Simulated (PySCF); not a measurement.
## What a change does: excited-state calculation on C5H4FN

System: C5H4FN (4-fluoropyridine), SMILES Fc1ccncc1.
Method of run A: TDA CAM-B3LYP/def2-SVPD, vertical, gas phase, core orbitals frozen in the response (PySCF 2.14.0).

The geometry comes from this level: GFN2-xTB. Text and figures count atoms from 1; the logs count them from 0 in places.

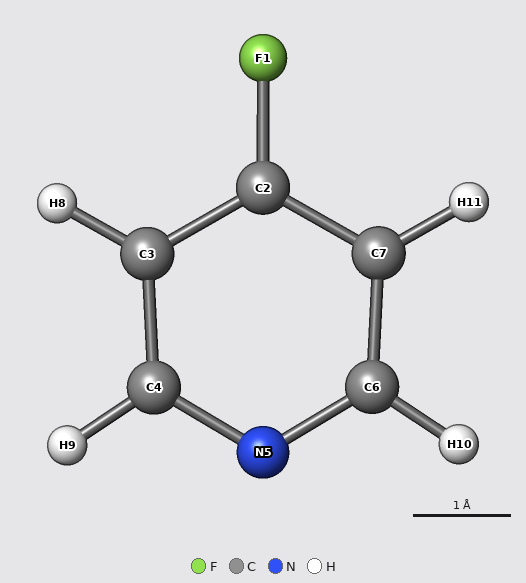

Fig. 1: The input geometry (ball-and-stick view, seen on its broad side; atoms are numbered from 1 in the order of the input). Bond lengths as drawn: C–C 1.38 to 1.39 Å, C–F 1.34 Å, C–H 1.08 Å and C–N 1.32 Å.

## Input, run A
```
{"job": {"kind": "uv", "xc": "CAM-B3LYP", "basis": "def2-SVPD", "nstates": 4, "ntriplets": 0, "tda": true}, "charge": 0, "multiplicity": 1}
F     -0.831638     2.340835     0.092057
C     -0.380808     1.075208     0.037188
C     -1.284566     0.028717    -0.024040
C     -0.755582    -1.252397    -0.078780
N      0.539991    -1.508968    -0.074589
C      1.382255    -0.493373    -0.015705
C      0.981950     0.833380     0.042539
H     -2.346284     0.212723    -0.028545
H     -1.404071    -2.116441    -0.128515
H      2.431725    -0.754286    -0.015348
H      1.688726     1.645284     0.089884
```

The first line tells a small driver script what to run in PySCF; the rest is the geometry in Å.

Launched with:
```bash
OMP_NUM_THREADS=1 python <driver script> task.json out
```

Hardware: 1 CPU thread, shared host.

## Output (run A)
```
coarse grid: 10064 points
cycle   1  E = -347.0106960360  dE =  1.449e+00  |g| = 5.249e-01  |ddm| = 7.862e+00
cycle   2  E = -346.9962190368  dE =  1.448e-02  |g| = 6.387e-01  |ddm| = 3.865e+00
cycle   3  E = -347.0705092380  dE = -7.429e-02  |g| = 6.610e-02  |ddm| = 2.524e+00
cycle   4  E = -347.0712656170  dE = -7.564e-04  |g| = 3.585e-02  |ddm| = 3.189e-01
cycle   5  E = -347.0715790981  dE = -3.135e-04  |g| = 7.880e-03  |ddm| = 1.637e-01
cycle   6  E = -347.0715924776  dE = -1.338e-05  |g| = 3.503e-03  |ddm| = 3.597e-02
cycle   7  E = -347.0715948834  dE = -2.406e-06  |g| = 4.912e-04  |ddm| = 1.201e-02
final grid: 100128 points
cycle   8  E = -347.1290221497  dE = -2.824e-05  |g| = 3.445e-03  |ddm| = 1.278e-01
cycle   9  E = -347.1290216752  dE =  4.745e-07  |g| = 4.132e-03  |ddm| = 2.204e-02
cycle  10  E = -347.1290247359  dE = -3.061e-06  |g| = 3.744e-04  |ddm| = 8.023e-03
cycle  11  E = -347.1290247624  dE = -2.642e-08  |g| = 1.338e-04  |ddm| = 1.055e-03
cycle  12  E = -347.1290247665  dE = -4.116e-09  |g| = 3.718e-05  |ddm| = 4.877e-04
cycle  13  E = -347.1290247668  dE = -2.993e-10  |g| = 1.639e-05  |ddm| = 2.698e-04
converged SCF energy = -347.1290247668

Static polarisability (au): isotropic 61.169, principal 37.991 71.890 73.627

Singlet excitations
state   eV       nm        f      main configurations
  1   5.3417    232.1   0.00000   H->L 0.99
  2   5.3841    230.3   0.00547   H->L+1 0.97
  3   5.8396    212.3   0.00878   H-1->L+1 0.54, H-2->L 0.45
  4   6.7462    183.8   0.01129   H-1->L 0.56, H-2->L+1 0.40
```

For run B the input was changed thus:
```diff
-F     -0.831638     2.340835     0.092057
-C     -0.380808     1.075208     0.037188
-C     -1.284566     0.028717    -0.024040
-C     -0.755582    -1.252397    -0.078780
-N      0.539991    -1.508968    -0.074589
-C      1.382255    -0.493373    -0.015705
-C      0.981950     0.833380     0.042539
-H     -2.346284     0.212723    -0.028545
-H     -1.404071    -2.116441    -0.128515
-H      2.431725    -0.754286    -0.015348
-H      1.688726     1.645284     0.089884
+F     -2.488628    -0.329381    -7.009644
+C     -2.950196     0.005589    -5.818468
+C     -2.516930     1.182823    -5.123106
+C     -3.196818     1.466484    -3.927332
+N     -4.293919     0.842475    -3.446086
+C     -4.750796    -0.067596    -4.231367
+C     -4.186959    -0.512925    -5.430115
+H     -1.691315     1.723244    -5.514974
+H     -2.709631     2.351088    -3.489713
+H     -5.625615    -0.552399    -3.961980
+H     -4.842043    -1.224812    -6.093811
```

Predict how the results change.

With the same method and basis, run B lies 17.9 kcal/mol higher. The HOMO goes from −9.16 to −9.11 eV. The LUMO goes from 0.23 to −0.08 eV. The dipole moment goes from 0.60 to 0.99 D. The lowest excitation goes from 5.34 to 5.42 eV. The strongest computed line goes from 6.75 to 5.52 eV (the strongest in each run, whichever transition that is). The number of SCF iterations is the same.

## Output (run B)
```
coarse grid: 10064 points
cycle   1  E = -346.9823443785  dE =  1.387e+00  |g| = 5.155e-01  |ddm| = 6.378e+00
cycle   2  E = -346.9675893331  dE =  1.476e-02  |g| = 6.276e-01  |ddm| = 2.570e+00
cycle   3  E = -347.0411875255  dE = -7.360e-02  |g| = 6.496e-02  |ddm| = 1.613e+00
cycle   4  E = -347.0418977302  dE = -7.102e-04  |g| = 3.849e-02  |ddm| = 2.232e-01
cycle   5  E = -347.0422568060  dE = -3.591e-04  |g| = 8.358e-03  |ddm| = 1.298e-01
cycle   6  E = -347.0422728678  dE = -1.606e-05  |g| = 3.207e-03  |ddm| = 2.388e-02
cycle   7  E = -347.0422750210  dE = -2.153e-06  |g| = 5.246e-04  |ddm| = 8.133e-03
final grid: 100128 points
cycle   8  E = -347.1005225808  dE = -2.636e-05  |g| = 3.362e-03  |ddm| = 7.234e-02
cycle   9  E = -347.1005219250  dE =  6.558e-07  |g| = 4.087e-03  |ddm| = 1.617e-02
cycle  10  E = -347.1005249533  dE = -3.028e-06  |g| = 3.362e-04  |ddm| = 6.725e-03
cycle  11  E = -347.1005249756  dE = -2.226e-08  |g| = 1.448e-04  |ddm| = 1.132e-03
cycle  12  E = -347.1005249806  dE = -4.974e-09  |g| = 5.961e-05  |ddm| = 5.526e-04
cycle  13  E = -347.1005249814  dE = -8.843e-10  |g| = 1.483e-05  |ddm| = 2.152e-04
converged SCF energy = -347.1005249814

Static polarisability (au): isotropic 62.603, principal 38.918 72.910 75.980

Singlet excitations
state   eV       nm        f      main configurations
  1   5.4249    228.5   0.00606   H-1->L 0.89
  2   5.5209    224.6   0.02205   H->L 0.49, H-1->L+1 0.23, H-2->L+1 0.12
  3   5.6576    219.1   0.00753   H-1->L+1 0.69, H-2->L+1 0.19
  4   6.5004    190.7   0.01665   H->L+1 0.47, H-2->L 0.35, H->L 0.10
```

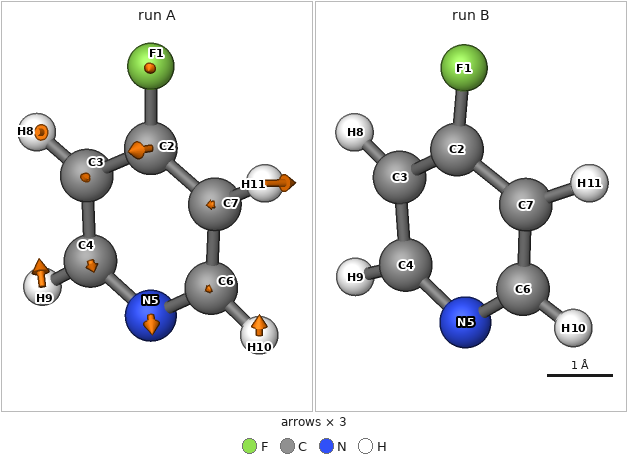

Fig. 2: The two input geometries at one scale (ball-and-stick view, seen at a tilt). The orange arrows on the first give the shifts of the atoms after the best rigid fit, magnified 3 times. The atom that moves furthest after the best rigid fit is H11 (0.21 Å). By element the largest moves are H 0.21 Å, C 0.18 Å, N 0.12 Å, F 0.06 Å. Among the contacts that change: C7–H11 1.077 → 1.173 Å, C2–C3 1.384 → 1.434 Å, C6–H10 1.081 → 1.036 Å, N5–C6 1.321 → 1.286 Å.

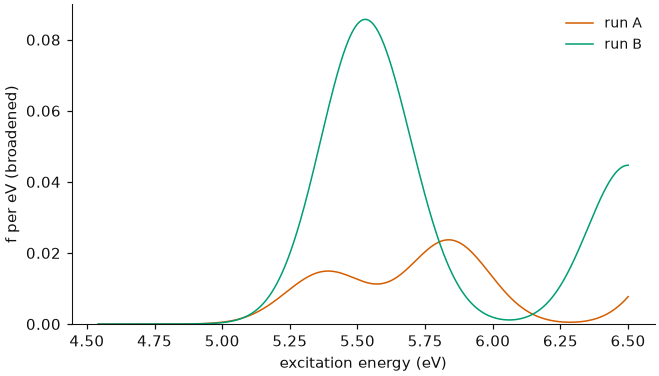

Fig. 3: Absorption of the two runs from their computed states, each broadened by a Gaussian of 0.35 eV full width; the range ends where the shorter list of states ends.

## The two runs side by side

```tsv
quantity	run A	run B
outcome	converged	converged
total energy (hartree)	−347.129025	−347.100525
HOMO (eV)	−9.16	−9.11
LUMO (eV)	0.23	−0.08
dipole moment (D)	0.60	0.99
lowest excitation (eV)	5.34	5.42
SCF iterations	13	13
strongest computed line (eV)	6.75	5.52
basis functions	175	175
wall time (shared host)	26 s	29 s
```

Hardware for the timed runs behind this: one thread of Arm Neoverse N1. The machines were shared with other jobs.
